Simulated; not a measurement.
# LaCuS₂: crystal structure

LaCuS₂ in the tetragonal space group P4/mmm; a = 4.618 Å and c = 3.729 Å. Cell and atoms were relaxed with PBEsol.

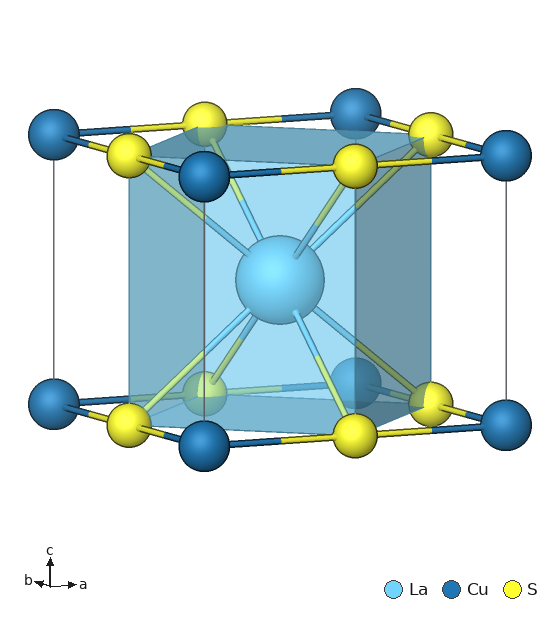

The La atoms sit inside the shaded polyhedra. Thin lines mark the conventional cell.

Around each La lie eight S, at the corners of a cube, 2.97 Å away. Around each Cu lie four S, in a flat square, 2.31 Å away. The LaS₈ cubes share faces, edges and corners with one another. Each S is bound to two Cu and four La. The bonds link all atoms into one three-dimensional net.

The conventional cell holds 1 formula unit in 79.5 Å³, which makes a density of 5.57 g/cm³. This arrangement was built for the calculation; it isn't taken from a measured crystal.

Measured cost: 54 s on 2 threads of Intel Xeon 6975P-C (Granite Rapids), shared host (cell relaxation, PBEsol, LaCuS2, 4 atoms, k-mesh 10×10×12, cutoff 420 eV).
